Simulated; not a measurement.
System: ZnSnN$_{2}$, space group C2/m, 4 atoms in the cell, uniaxial (x) strain +3.4%.

```
Zn Sn N
1.0
     1.63801    0.91434    5.14982
    -1.63801    0.91434    5.14982
     0.00000   -1.82868    5.14982
Zn Sn N
1 1 2
Direct
  0.00000 0.00000 0.00000
  0.50000 0.50000 0.50000
  0.24354 0.24354 0.25088
  0.75646 0.75646 0.74912
```

Computed with an electronic-structure code: DFT, r2SCAN, plane waves, PAW, no spin polarisation, 10×10×10 k mesh.

Predict the main features of the density of states.

There is a gap; over the k points computed it is 0.81 eV (indirect; the smallest direct gap is 1.00 eV). Within the window shown, the tallest peak of the filled states lies 6.1 eV under the valence-band top, at about 11 states per eV and cell.

The cell is at −6 GPa in this functional.

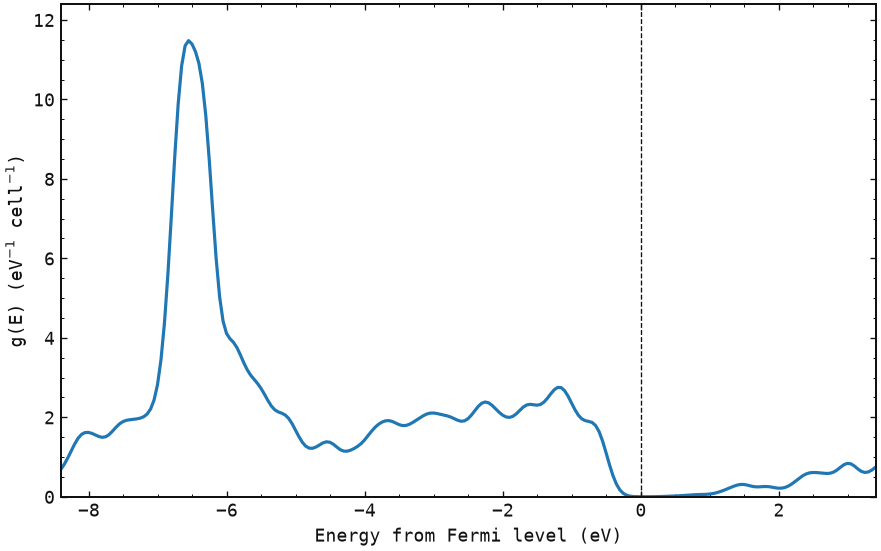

Density of states. Energies are counted from the Fermi level, put mid-gap where there is a gap. The curve is built from the levels of the k mesh with Gaussians 0.3 eV wide, which also blur the band edges.

The r2SCAN single point behind this (4 atoms in its input) took 14 s of wall time on 4 threads (processor not recorded). The program was a development build.
